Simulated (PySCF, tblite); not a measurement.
# C5H13BGe: geometry, infrared bands and NMR shifts

Wanted: the infrared bands and NMR shifts of C5H13BGe (`C=C(C)[BH][GeH2][CH2]C`), by calculation.

Programs: tblite 0.8.0 and PySCF 2.14.0, with density-fitted response routines of our own. Each step states its level of theory. These are calculated values for one molecule in the gas phase, unless marked as measured. Atoms count from 0, in the outputs and in this text.

### 1 Starting geometry

20 atoms, charge 0, multiplicity 1; geometry from: force field or distance geometry start.

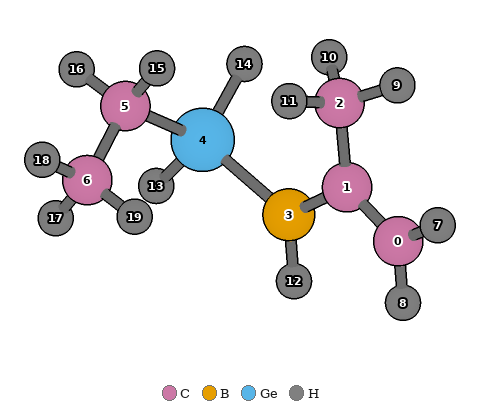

As it starts; carbon pink, boron amber, germanium blue, hydrogen grey, atoms numbered.

### 2 Geometry optimisation with GFN2-xTB

The job: settings as JSON, then the geometry in Å.

```
{"job": {"kind": "relax", "xc": "GFN2-xTB", "basis": "xTB"}, "charge": 0, "multiplicity": 1}
C     -2.244400     1.825300     0.852300
C     -1.604900     0.843500     0.216900
C     -1.901700    -0.600500     0.558400
B     -0.445700     1.204600    -0.797200
Ge     0.682700    -0.220800    -1.688900
C      1.617400    -1.309300    -0.380800
C      2.457900    -0.431300     0.542400
H     -3.022200     1.615300     1.586100
H     -2.020800     2.868600     0.654100
H     -2.944800    -0.704900     0.963600
H     -1.845800    -1.231200    -0.356200
H     -1.193900    -0.969900     1.315300
H     -0.205400     2.331500    -1.009500
H      1.728400     0.476400    -2.612600
H     -0.229800    -1.120800    -2.556800
H      0.879200    -1.881200     0.228900
H      2.284100    -2.021000    -0.907800
H      3.194800     0.144300    -0.042300
H      3.002500    -1.071700     1.276300
H      1.807300     0.263700     1.117200
```

The run is started by

```sh
> OMP_NUM_THREADS=1 python probes_run.py task.json out
```

One launch serves the whole session: the jobs run in the order shown.

The program printed:

```text
step      E/eV     max force
  0    -555.63409    1.365
  1    -555.73684    0.708
  2    -555.78304    0.524
  3    -555.80308    0.434
  4    -555.81724    0.246
  5    -555.82652    0.203
  6    -555.83416    0.307
  7    -555.84100    0.345
  8    -555.84662    0.235
  9    -555.84973    0.110
 10    -555.85142    0.081
 11    -555.85277    0.130
 12    -555.85412    0.125
 13    -555.85514    0.075
 14    -555.85582    0.056
 15    -555.85631    0.060
 16    -555.85675    0.065
 17    -555.85715    0.041
 18    -555.85754    0.050
 19    -555.85799    0.058
 20    -555.85849    0.070
 21    -555.85897    0.053
 22    -555.85939    0.045
 23    -555.85976    0.039
 24    -555.86011    0.053
 25    -555.86042    0.048
 26    -555.86072    0.044
 27    -555.86108    0.047
 28    -555.86156    0.055
 29    -555.86211    0.057
 30    -555.86263    0.059
 31    -555.86313    0.068
 32    -555.86366    0.062
 33    -555.86426    0.062
 34    -555.86481    0.054
 35    -555.86524    0.052
 36    -555.86562    0.049
 37    -555.86605    0.050
 38    -555.86652    0.046
 39    -555.86693    0.048
 40    -555.86729    0.046
 41    -555.86766    0.052
 42    -555.86808    0.058
 43    -555.86844    0.043
 44    -555.86868    0.030
 45    -555.86882    0.025
 46    -555.86895    0.030
 47    -555.86908    0.033
 48    -555.86924    0.030
 49    -555.86944    0.034
 50    -555.86966    0.043
 51    -555.86989    0.044
 52    -555.87008    0.045
 53    -555.87025    0.037
 54    -555.87043    0.036
 55    -555.87062    0.043
 56    -555.87080    0.041
 57    -555.87096    0.040
 58    -555.87113    0.033
 59    -555.87130    0.033
 60    -555.87149    0.040
 61    -555.87171    0.045
 62    -555.87192    0.044
 63    -555.87212    0.037
 64    -555.87228    0.029
 65    -555.87243    0.029
 66    -555.87255    0.026
 67    -555.87264    0.022
 68    -555.87270    0.015
 69    -555.87273    0.011
 70    -555.87276    0.014
 71    -555.87280    0.024
 72    -555.87284    0.030
 73    -555.87289    0.024
 74    -555.87293    0.012
 75    -555.87297    0.012
 76    -555.87299    0.016
 77    -555.87302    0.014
 78    -555.87304    0.008
```

Step by step: (not every step is listed)

```tsv
step	energy from step 0 (eV)	largest force (eV/Å)
0	0.0000	1.3646
1	-0.1028	0.7076
2	-0.1490	0.5241
3	-0.1690	0.4339
4	-0.1831	0.2460
5	-0.1924	0.2032
6	-0.2001	0.3068
7	-0.2069	0.3450
8	-0.2125	0.2354
14	-0.2217	0.0563
20	-0.2244	0.0697
26	-0.2266	0.0442
32	-0.2296	0.0623
38	-0.2324	0.0461
44	-0.2346	0.0304
50	-0.2356	0.0433
56	-0.2367	0.0408
62	-0.2378	0.0436
68	-0.2386	0.0149
73	-0.2388	0.0242
74	-0.2388	0.0121
75	-0.2389	0.0124
76	-0.2389	0.0158
77	-0.2389	0.0142
78	-0.2389	0.0078
```

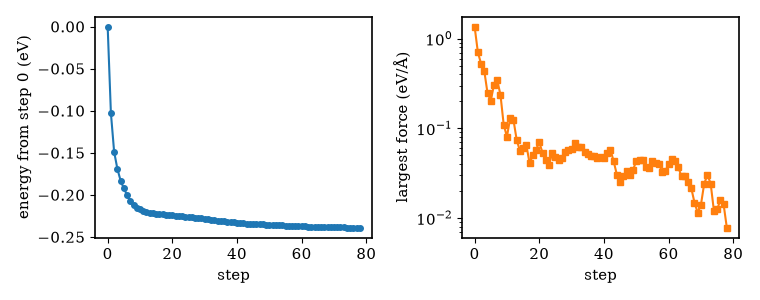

Energy and largest force along the relaxation.

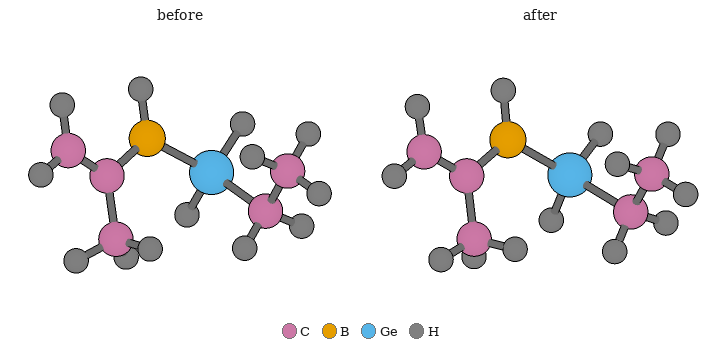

Before and after, at one scale.

Distances of close pairs at the start and the end, largest changes first:

```tsv
bond	before (Å)	after (Å)	change (Å)
Ge4–C5	1.942	1.999	+0.057
Ge4–H13	1.560	1.511	-0.049
C1–B3	1.582	1.545	-0.037
C2–H9	1.124	1.088	-0.035
Ge4–H14	1.548	1.513	-0.035
C6–H18	1.116	1.090	-0.026
C5–H15	1.115	1.091	-0.024
C2–H10	1.112	1.090	-0.022
```

The final coordinates are the input of the step that follows.

### 3 Harmonic vibrations with GFN2-xTB

The job: settings as JSON, then the geometry in Å.

```
{"job": {"kind": "ir", "xc": "GFN2-xTB", "basis": "xTB"}, "charge": 0, "multiplicity": 1}
C     -2.354575     1.869177     0.797233
C     -1.618685     0.897399     0.241616
C     -1.946225    -0.539399     0.539539
B     -0.445625     1.230852    -0.707067
Ge     0.618917    -0.207169    -1.639479
C      1.720166    -1.324563    -0.400942
C      2.521830    -0.478574     0.577136
H     -3.189582     1.663151     1.451981
H     -2.149384     2.909963     0.609792
H     -2.825925    -0.634249     1.173514
H     -2.119459    -1.079629    -0.391178
H     -1.102057    -1.011796     1.041383
H     -0.158500     2.356513    -0.850773
H      1.590480     0.301728    -2.679149
H     -0.179596    -1.210602    -2.441894
H      1.065580    -2.000615     0.151366
H      2.393914    -1.949716    -0.987148
H      3.181618     0.202666     0.042427
H      3.133708    -1.102725     1.228071
H      1.858253     0.118266     1.202971
```

The program printed:

```text
mode    cm-1     km/mol
  1      -6.8      0.13
  2      23.9      0.17
  3      69.2      0.47
  4     103.1      0.22
  5     139.4      0.18
  6     157.3      2.12
  7     213.6      0.53
  8     240.7      2.64
  9     289.2      2.45
 10     356.7     24.00
 11     370.2     15.57
 12     449.8     11.19
 13     529.7      9.64
 14     591.2     12.22
 15     598.3     90.58
 16     636.0     20.01
 17     648.3      9.00
 18     687.9     51.25
 19     755.1     99.87
 20     845.6      6.82
 21     894.5    275.09
 22     923.7     20.80
 23     965.1      2.90
 24     968.7     21.71
 25    1007.1      3.61
 26    1030.7     27.72
 27    1033.7      4.60
 28    1057.6     46.46
 29    1072.6      2.20
 30    1235.0      6.12
 31    1250.1     18.40
 32    1271.1     41.11
 33    1391.1      5.29
 34    1412.1      5.16
 35    1416.7      0.77
 36    1470.3      2.71
 37    1474.7      7.25
 38    1481.9      5.14
 39    1505.2      0.65
 40    1509.1      2.95
 41    1632.4     62.00
 42    1905.5    446.32
 43    1963.9    610.37
 44    2637.7    117.99
 45    2955.9     47.78
 46    2976.2     30.81
 47    2995.3     33.82
 48    2995.6     63.29
 49    3001.7     57.67
 50    3008.0     17.49
 51    3016.6     26.24
 52    3023.7     35.34
 53    3064.1     42.85
 54    3114.7     32.77
```

Which atoms move in the most intense modes:

```tsv
cm⁻¹	km/mol	atoms
598	90.6	H12 25 %, B3 23 %, H14 15 %, H13 15 %
755	99.9	H13 29 %, H16 19 %, H15 19 %, C5 13 %
894	275.1	H14 48 %, H13 48 %
1632	62.0	C1 49 %, C0 41 %
1906	446.3	H14 65 %, H13 34 %
1964	610.4	H13 65 %, H14 34 %
2638	118.0	H12 92 %
2996	63.3	H19 54 %, H18 17 %, H10 12 %
```

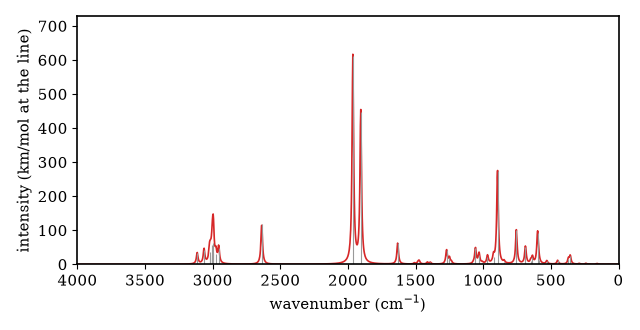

The infrared spectrum from these modes, unscaled. Lines are broadened to a width of 14 cm⁻¹ (Lorentzian).

### 4 Shielding tensors: PBE0/pcSseg-1

Same as in step 3 but for these lines:

```diff
@@ -1,2 +1,2 @@
-{"job": {"kind": "ir", "xc": "GFN2-xTB", "basis": "xTB"}, "charge": 0, "multiplicity": 1}
+{"job": {"kind": "nmr", "xc": "PBE0", "basis": "pcSseg-1"}, "charge": 0, "multiplicity": 1}
 C     -2.354575     1.869177     0.797233
```

Method: GIAO PBE0/pcSseg-1 NMR shielding, non-relativistic, gas phase.

The program printed:

```text
coarse grid: 70632 points
cycle   1  E = -2299.2847716830  dE = -2.375e-01  |g| = 9.161e-01  |ddm| = 3.907e+00
cycle   2  E = -2299.2540629745  dE =  3.071e-02  |g| = 9.378e-01  |ddm| = 1.055e+00
cycle   3  E = -2299.3649933251  dE = -1.109e-01  |g| = 1.149e-01  |ddm| = 6.802e-01
cycle   4  E = -2299.3673163886  dE = -2.323e-03  |g| = 5.482e-02  |ddm| = 1.271e-01
cycle   5  E = -2299.3680097249  dE = -6.933e-04  |g| = 1.217e-02  |ddm| = 4.816e-02
cycle   6  E = -2299.3680504499  dE = -4.072e-05  |g| = 3.854e-03  |ddm| = 1.509e-02
cycle   7  E = -2299.3680544044  dE = -3.954e-06  |g| = 7.434e-04  |ddm| = 3.892e-03
final grid: 150128 points
cycle   8  E = -2299.3680160803  dE = -6.361e-08  |g| = 8.501e-04  |ddm| = 2.758e-03
cycle   9  E = -2299.3680159908  dE =  8.956e-08  |g| = 1.079e-03  |ddm| = 1.598e-03
cycle  10  E = -2299.3680162420  dE = -2.512e-07  |g| = 8.114e-05  |ddm| = 8.701e-04
cycle  11  E = -2299.3680162439  dE = -1.956e-09  |g| = 2.847e-05  |ddm| = 1.179e-04
cycle  12  E = -2299.3680162441  dE = -1.783e-10  |g| = 6.463e-06  |ddm| = 2.517e-05
converged SCF energy = -2299.3680162441

GIAO shielding tensors (ppm)
atom      isotropic    diamagn.    paramagn.     s11        s22        s33       span
  0 C       32.666     251.763    -219.097    -65.164     29.662    133.500    198.664
  1 C       22.278     259.956    -237.678   -100.391    -14.717    181.943    282.334
  2 C      157.663     249.004     -91.340    139.638    152.736    180.616     40.978
  3 B        0.191     192.462    -192.271   -107.254    -13.974    121.803    229.057
  4 Ge    1591.323    2757.281   -1165.958   1521.646   1583.604   1668.718    147.072
  5 C      174.508     250.869     -76.361    167.022    173.703    182.798     15.776
  6 C      169.933     248.049     -78.116    157.339    165.576    186.885     29.546
  7 H       24.956      29.957      -5.001     21.448     24.614     28.805      7.357
  8 H       25.485      30.173      -4.688     22.722     24.555     29.177      6.455
  9 H       29.662      30.872      -1.210     25.771     28.524     34.692      8.921
 10 H       28.893      30.936      -2.042     24.634     29.745     32.301      7.667
 11 H       29.129      32.668      -3.539     24.570     29.507     33.311      8.741
 12 H       22.477      31.815      -9.338     12.884     25.901     28.648     15.764
 13 H       28.033      30.742      -2.708     21.945     22.746     39.410     17.465
 14 H       27.939      30.774      -2.835     21.661     23.190     38.965     17.304
 15 H       30.350      32.681      -2.331     25.924     29.027     36.100     10.176
 16 H       30.537      30.318       0.219     25.541     28.512     37.558     12.018
 17 H       30.477      30.166       0.311     25.853     29.252     36.326     10.473
 18 H       30.319      28.463       1.856     25.218     27.136     38.603     13.385
 19 H       31.065      32.245      -1.179     25.981     31.155     36.061     10.080
```

Wall time 2 min (1 thread of Intel Xeon at 2.50GHz, shared host); peak memory 1 GiB.

The references, computed at this level on geometries of the same kind, shield at (ppm): ¹H TMS 31.72, ¹³C TMS 186.9, ¹¹B BF3·OEt2 100.1, ⁷³Ge GeMe4 1331. Their shielding less the atom's gives the shift. The references are single molecules in the gas phase. Atoms listed in one row are averaged.

```tsv
atoms	environment	σ (ppm)	δ (ppm)
C1	fully substituted alkene carbon	22.3	164.6
C0	terminal =CH2 carbon	32.7	154.3
C2	allylic methyl carbon	157.7	29.3
C6	methyl carbon	169.9	17.0
C5	sp3 CH2 bonded to Ge	174.5	12.4
H12	hydrogen on a boron bonded to C, Ge	22.48	9.24
H7	hydrogen on a terminal =CH2 carbon	24.96	6.76
H8	hydrogen on a terminal =CH2 carbon	25.48	6.23
H13, H14	hydrogen on a germanium bonded to C, B	27.99	3.73
H9, H10, H11	hydrogen on an allylic methyl carbon	29.23	2.49
H15, H16	hydrogen on an sp3 CH2 bonded to Ge	30.44	1.27
H17, H18, H19	hydrogen on a methyl carbon	30.62	1.10
B3	boron bonded to C, Ge, H	0.2	99.9
Ge4	germanium bonded to C, B, 2 H	1591	-260
```

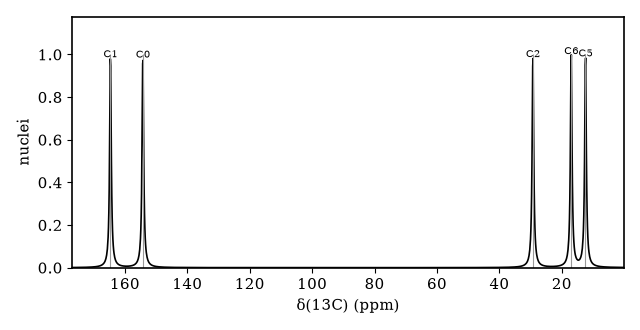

¹³C lines at the computed shifts, without couplings. Lines are broadened to a width of 0.61 ppm (Lorentzian).

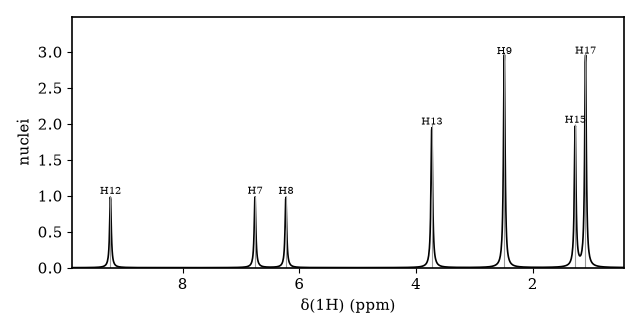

¹H lines at the computed shifts, without couplings. Lines are broadened to a width of 0.03 ppm (Lorentzian).

Charges from the same density, by scheme (e):

```tsv
atoms	Mulliken	IAO	Hirshfeld	ESP fit
C0	-0.06	-0.23	-0.05	-0.47
C1	-0.56	-0.09	-0.06	0.24
C2	-0.18	-0.42	-0.12	-0.60
B3	0.27	-0.10	0.08	0.14
Ge4	0.07	0.45	0.24	0.14
C5	-0.51	-0.47	-0.14	-0.01
C6	-0.28	-0.41	-0.12	-0.17
```

IAO charges:

C0 -0.23; C1 -0.09; C2 -0.42; B3 -0.10; Ge4 0.45; C5 -0.47; C6 -0.41; H7 0.15; H8 0.15; H9 0.14; H10 0.15; H11 0.15; H12 0.02; H13 -0.09; H14 -0.09; H15 0.14; H16 0.15; H17 0.14; H18 0.14; H19 0.13

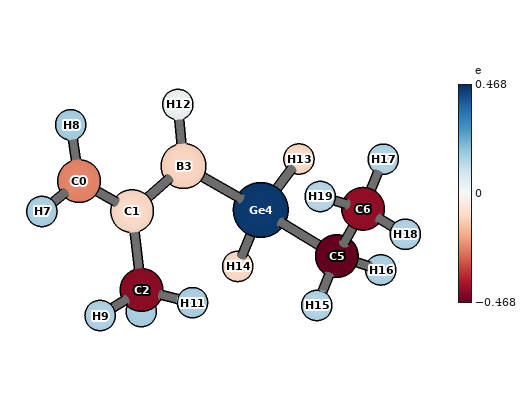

IAO charges, as colours on the atoms.

Mayer bond orders: C0–C1 1.89, C1–C2 1.05, C1–B3 0.98, B3–Ge4 0.96, Ge4–C5 0.94, C5–C6 1.03.

### 5 What came out

| quantity | value |
| --- | --- |
| strongest single infrared mode (GFN2-xTB) | 1964 cm⁻¹, 610 km/mol |
| zero-point energy (GFN2-xTB) | 100.6 kcal/mol |
| ¹³C shifts against TMS (PBE0/pcSseg-1) | 164.6, 154.3, 29.3, 17.0, 12.4 ppm |
| ¹H shifts against TMS (PBE0/pcSseg-1, means over atoms taken as alike) | 9.24, 6.76, 6.23, 3.73, 2.49, 1.27, 1.10 ppm |
| ¹¹B shifts against BF3·OEt2 (PBE0/pcSseg-1) | 99.9 ppm |
| ⁷³Ge shifts against GeMe4 (PBE0/pcSseg-1) | -260 ppm |

Relaxing lowered the energy by 0.239 eV in 78 steps; the close pair that moved most is Ge4–C5, from 1.942 to 1.999 Å. The lowest mode is slightly imaginary (7i cm⁻¹), a soft motion within the noise of the Hessian, so the minimum is not strictly shown. The strongest single mode, at 1964 cm⁻¹, moves mainly H13 and H14. Unscaled tight-binding wavenumbers are off by several per cent, some by more. Its intensities can rank the bands wrongly. The most deshielded carbon is C1 (fully substituted alkene carbon), at 164.6 ppm: the olefinic region. At PBE0/pcSseg-1: Shielding is most anisotropic at C1 (span 282 ppm, paramagnetic term -238 ppm). Spin-orbit coupling is left out, which matters for shieldings and couplings at and beside the heavy atoms.
